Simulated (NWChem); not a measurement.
Single-point calculation of GeH2Cl2O (part 1 of 2)

The run: single-point calculation of GeH2Cl2O, SMILES [OH][GeH]([Cl])[Cl]. Method and program: CCSD(T)/3-21G, RHF (NWChem 7.3.0).

The geometry comes from this level: PBE0-D4/def2-TZVP.

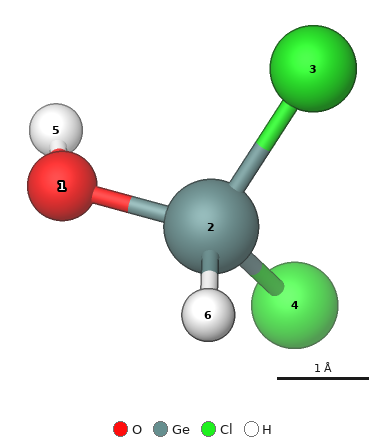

**Figure 1.** The input geometry (ball-and-stick view, seen at a tilt; atoms are numbered from 1 in the order of the input). Sticks mark near contacts.

### Summary

- outcome: converged
- total energy: −3055.953788 hartree
- SCF energy: −3055.666854 hartree
- MP2 energy: −3055.927021 hartree
- CCSD energy: −3055.947937 hartree
- correlation energy: −0.286934 hartree
- (T) correction: −0.005851 hartree
- basis functions: 61
- HOMO of the SCF reference: −12.94 eV
- LUMO of the SCF reference: 2.71 eV
- hardware: 1 thread of Intel Xeon (Sapphire Rapids), 16 GiB of memory available, shared host
- wall time: 23 s
- peak memory: 0.17 GiB

### The input
```
start cl2geh2o
memory 2200 mb
charge 0

geometry units atomic noautosym nocenter noautoz
   O   -0.30424591   2.43963643  -1.16066979
   Ge  -0.12358809  -0.28119125   0.71601723
   Cl   3.68213135  -1.63007776   0.79689751
   Cl  -2.36669300  -3.21366825  -0.92105251
   H    0.23886138   2.17696450  -2.87427344
   H   -1.04690827   0.38720488   3.35558668
end

basis spherical bse
   * library 3-21G
end

scf
   thresh 1e-08
   maxiter 80
end

ccsd
   freeze core 20
   maxiter 60
end

task ccsd(t) energy
```

Run as:
```bash
nwchem cl2geh2o.nw > cl2geh2o.out
```

### Output
```
Northwest Computational Chemistry Package (NWChem) 7.3.0
             --------------------------------------------------------

           Job information
           ---------------

    nwchem branch   = 7.3.0
    use scalapack   = T
    input           = cl2geh2o.nw
    prefix          = cl2geh2o.
    data base       = ./cl2geh2o.db
    status          = startup
    nproc           =        1

           Memory information
           ------------------

    heap     =     72089594 doubles =      550.0 Mbytes
    stack    =     72089599 doubles =      550.0 Mbytes
    global   =    144179200 doubles =     1100.0 Mbytes (distinct from heap & stack)
    total    =    288358393 doubles =     2200.0 Mbytes
    verify   = yes
    hardfail = no

           Directory information
           ---------------------

  0 permanent = .
  0 scratch   = .

                                NWChem Input Module
                                -------------------

                             Geometry "geometry" -> ""
                             -------------------------

 Output coordinates in a.u. (scale by  1.000000000 to convert to a.u.)

  No.       Tag          Charge          X              Y              Z
 ---- ---------------- ---------- -------------- -------------- --------------
    1 O                    8.0000    -0.30424591     2.43963643    -1.16066979
    2 Ge                  32.0000    -0.12358809    -0.28119125     0.71601723
    3 Cl                  17.0000     3.68213135    -1.63007776     0.79689751
    4 Cl                  17.0000    -2.36669300    -3.21366825    -0.92105251
    5 H                    1.0000     0.23886138     2.17696450    -2.87427344
    6 H                    1.0000    -1.04690827     0.38720488     3.35558668

      Atomic Mass
      -----------

      O                 15.994910
      Ge                73.921900
      Cl                34.968850
      H                  1.007825

 Effective nuclear repulsion energy (a.u.)     472.3860354985

            Nuclear Dipole moment (a.u.)
            ----------------------------
        X                 Y               Z
 ---------------- ---------------- ----------------
    15.1656189000   -69.2605413500    11.9978712800

            XYZ format geometry
            -------------------
     6
 geometry
 O                    -0.16100001     1.29100009    -0.61420005
 Ge                   -0.06540001    -0.14880001     0.37890003
 Cl                    1.94850014    -0.86260006     0.42170003
 Cl                   -1.25240009    -1.70060012    -0.48740003
 H                     0.12640001     1.15200009    -1.52100011
 H                    -0.55400004     0.20490001     1.77570013

 ==============================================================================
                                internuclear distances
 ------------------------------------------------------------------------------
       center one      |      center two      | atomic units |       a.u.
 ------------------------------------------------------------------------------
    2 Ge               |   1 O                |     3.31021  |     3.31021
    3 Cl               |   2 Ge               |     4.03851  |     4.03851
    4 Cl               |   2 Ge               |     4.03868  |     4.03868
    5 H                |   1 O                |     1.81670  |     1.81670
    6 H                |   2 Ge               |     2.87517  |     2.87517
 ------------------------------------------------------------------------------
                         number of included internuclear distances:          5
 ==============================================================================

 ==============================================================================
                                 internuclear angles
 ------------------------------------------------------------------------------
        center 1       |       center 2       |       center 3       |  degrees
 ------------------------------------------------------------------------------
    2 Ge               |   1 O                |   5 H                |   113.55
    1 O                |   2 Ge               |   3 Cl               |   109.71
    1 O                |   2 Ge               |   4 Cl               |   109.68
    1 O                |   2 Ge               |   6 H                |   108.17
    3 Cl               |   2 Ge               |   4 Cl               |   106.80
    3 Cl               |   2 Ge               |   6 H                |   111.22
    4 Cl               |   2 Ge               |   6 H                |   111.26
 ------------------------------------------------------------------------------
                            number of included internuclear angles:          7
 ==============================================================================

 Summary of "ao basis" -> "" (spherical)
 ------------------------------------------------------------------------------
       Tag                 Description            Shells   Functions and Types
 ---------------- ------------------------------  ------  ---------------------
 *                           3-21G                    on all atoms

                      Basis "ao basis" -> "ao basis" (spherical)
                      -----
  [basis functions not shown]

 Summary of "ao basis" -> "ao basis" (spherical)
 ------------------------------------------------------------------------------
       Tag                 Description            Shells   Functions and Types
 ---------------- ------------------------------  ------  ---------------------
 O                           3-21G                   5        9   3s2p
 Ge                          3-21G                  10       22   5s4p1d
 Cl                          3-21G                   7       13   4s3p
 H                           3-21G                   2        2   2s

                                 NWChem SCF Module
                                 -----------------

  ao basis        = "ao basis"
  functions       =    61
  atoms           =     6
  closed shells   =    38
  open shells     =     0
  charge          =   0.00
  wavefunction    = RHF
  input vectors   = atomic
  output vectors  = ./cl2geh2o.movecs
  use symmetry    = F
  symmetry adapt  = F

 Summary of "ao basis" -> "ao basis" (spherical)
 ------------------------------------------------------------------------------
       Tag                 Description            Shells   Functions and Types
 ---------------- ------------------------------  ------  ---------------------
 O                           3-21G                   5        9   3s2p
 Ge                          3-21G                  10       22   5s4p1d
 Cl                          3-21G                   7       13   4s3p
 H                           3-21G                   2        2   2s

 Forming initial guess at       0.0s

      Superposition of Atomic Density Guess
      -------------------------------------

 Sum of atomic energies:       -3055.21024290

      Non-variational initial energy
      ------------------------------

 Total energy =   -3056.080369
 1-e energy   =   -5196.980434
 2-e energy   =    1668.514029
 HOMO         =      -0.407153
 LUMO         =       0.048045

 Starting SCF solution at       0.1s

 ----------------------------------------------
         Quadratically convergent ROHF

 Convergence threshold     :          1.000E-08
 Maximum no. of iterations :           80
 Final Fock-matrix accuracy:          1.000E-10
 ----------------------------------------------

              iter       energy          gnorm     gmax       time
             ----- ------------------- --------- --------- --------
                 1    -3055.5932846586  9.93D-01  2.35D-01      0.3
                 2    -3055.6611369463  2.69D-01  1.00D-01      0.7
                 3    -3055.6663704613  7.53D-02  2.35D-02      0.9
                 4    -3055.6668532653  1.87D-03  4.55D-04      1.4
                 5    -3055.6668536993  9.23D-07  2.24D-07      2.4
                 6    -3055.6668536993  4.22D-10  1.23D-10      3.4

       Final RHF  results
       ------------------

         Total SCF energy =  -3055.666853699260
      One-electron energy =  -5193.183194330881
      Two-electron energy =   1665.130305133143
 Nuclear repulsion energy =    472.386035498478

        Time for solution =      3.3s

             Final eigenvalues
             -----------------

              1
    1 -402.8427
    2 -104.1242
    3 -104.1240
    4  -52.0661
    5  -46.0785
    6  -46.0780
    7  -46.0774
    8  -20.4974
    9  -10.5193
   10  -10.5187
   11   -7.9822
   12   -7.9820
   13   -7.9783
   14   -7.9783
   15   -7.9781
   16   -7.9780
   17   -7.2850
   18   -5.2405
   19   -5.2383
   20   -5.2363
   21   -1.6929
   22   -1.6904
   23   -1.6873
   24   -1.6852
   25   -1.6841
   26   -1.3646
   27   -1.1414
   28   -1.1115
   29   -0.7763
   30   -0.6632
   31   -0.5924
   32   -0.5799
   33   -0.5408
   34   -0.5109
   35   -0.4927
   36   -0.4877
   37   -0.4810
   38   -0.4755
   39    0.0994
   40    0.1446
   41    0.1515
   42    0.2366
   43    0.2847
   44    0.3441
   45    0.3954
   46    0.4109
   47    0.5016
   48    0.7428

                       ROHF Final Molecular Orbital Analysis
                       -------------------------------------

 Vector   26  Occ=2.000000D+00  E=-1.364557D+00
              MO Center= -9.9D-02,  1.1D+00, -6.8D-01, r^2= 6.3D-01
   Bfn.  Coefficient  Atom+Function         Bfn.  Coefficient  Atom+Function
  ----- ------------  ---------------      ----- ------------  ---------------
     6      0.713747  1 O  s                  1     -0.228948  1 O  s
     2      0.215764  1 O  s

 Vector   27  Occ=2.000000D+00  E=-1.141372D+00
              MO Center=  2.9D-01, -1.1D+00,  1.3D-02, r^2= 3.1D+00
   Bfn.  Coefficient  Atom+Function         Bfn.  Coefficient  Atom+Function
  ----- ------------  ---------------      ----- ------------  ---------------
    37      0.375038  3 Cl s                 50      0.376161  4 Cl s
    41      0.360893  3 Cl s                 54      0.361976  4 Cl s
    33     -0.307762  3 Cl s                 46     -0.308681  4 Cl s
    19      0.163561  2 Ge s

 Vector   28  Occ=2.000000D+00  E=-1.111540D+00
              MO Center=  3.1D-01, -1.2D+00,  4.0D-03, r^2= 3.4D+00
   Bfn.  Coefficient  Atom+Function         Bfn.  Coefficient  Atom+Function
  ----- ------------  ---------------      ----- ------------  ---------------
    37      0.402934  3 Cl s                 50     -0.401886  4 Cl s
    41      0.383751  3 Cl s                 54     -0.382777  4 Cl s
    33     -0.328369  3 Cl s                 46      0.327516  4 Cl s

 Vector   29  Occ=2.000000D+00  E=-7.762930D-01
              MO Center= -8.7D-02,  3.8D-01, -3.2D-02, r^2= 3.0D+00
   Bfn.  Coefficient  Atom+Function         Bfn.  Coefficient  Atom+Function
  ----- ------------  ---------------      ----- ------------  ---------------
    19      0.388439  2 Ge s                  5      0.258249  1 O  pz
     9      0.252776  1 O  pz                15     -0.213205  2 Ge s
    58     -0.166387  5 H  s                 23      0.163273  2 Ge s

 Vector   30  Occ=2.000000D+00  E=-6.632311D-01
              MO Center= -8.0D-04,  2.5D-01, -2.3D-01, r^2= 3.6D+00
   Bfn.  Coefficient  Atom+Function         Bfn.  Coefficient  Atom+Function
  ----- ------------  ---------------      ----- ------------  ---------------
     9      0.298089  1 O  pz                 5      0.284762  1 O  pz
     6      0.253760  1 O  s                 19     -0.212780  2 Ge s
    38      0.180862  3 Cl px                58     -0.180040  5 H  s
    21      0.171777  2 Ge py

 Vector   31  Occ=2.000000D+00  E=-5.924382D-01
              MO Center= -1.3D-01,  2.1D-01,  2.7D-01, r^2= 3.3D+00
   Bfn.  Coefficient  Atom+Function         Bfn.  Coefficient  Atom+Function
  ----- ------------  ---------------      ----- ------------  ---------------
    22      0.323248  2 Ge pz                 8      0.307635  1 O  py
     4      0.270283  1 O  py                61      0.176450  6 H  s
    40      0.174407  3 Cl pz                18     -0.169222  2 Ge pz
    60      0.168910  6 H  s

 Vector   32  Occ=2.000000D+00  E=-5.799356D-01
              MO Center=  6.0D-02,  7.4D-02, -2.6D-01, r^2= 3.9D+00
   Bfn.  Coefficient  Atom+Function         Bfn.  Coefficient  Atom+Function
  ----- ------------  ---------------      ----- ------------  ---------------
     7      0.378147  1 O  px                 3      0.321992  1 O  px
    20      0.233909  2 Ge px                52     -0.226798  4 Cl py
    38     -0.182414  3 Cl px                39      0.165386  3 Cl py
    56     -0.161542  4 Cl py
```
